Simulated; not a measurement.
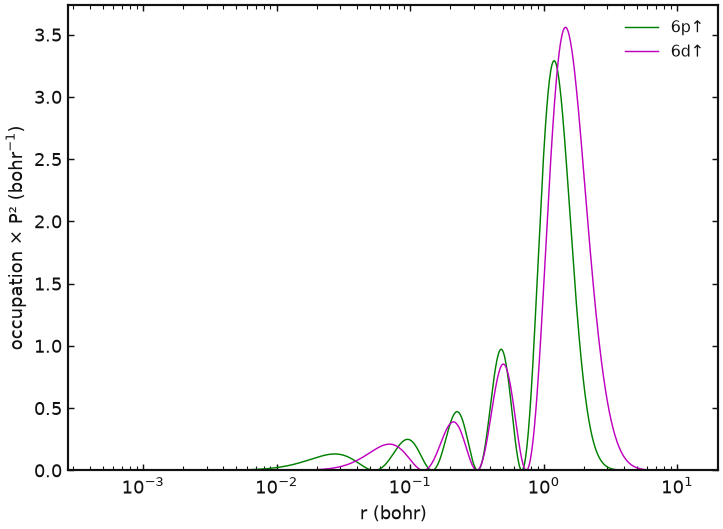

The neutral darmstadtium atom in the configuration [Rn] 5f14 6d8.5 7s1.5 (6d: 5 up, 3.5 down, 7s: 1 up, 0.5 down). Method: non-relativistic Kohn-Sham, PBE, spin-polarised, spherical densities, point nucleus; computed with the in-house radial solver.

The plot shows the radial probability densities P² of 6p up and 6d up, each times its occupation.

**What does the plot show?**

6p up: outer maximum at 1.20 bohr, ⟨r⟩ = 1.33 bohr, 4 nodes, eigenvalue −45.8 eV; 6d up: outer maximum at 1.46 bohr, ⟨r⟩ = 1.82 bohr, 3 nodes, eigenvalue −9.44 eV.

Run time: the run behind this took 0.29 s on one thread of Arm Neoverse V2. The host was shared with other jobs.
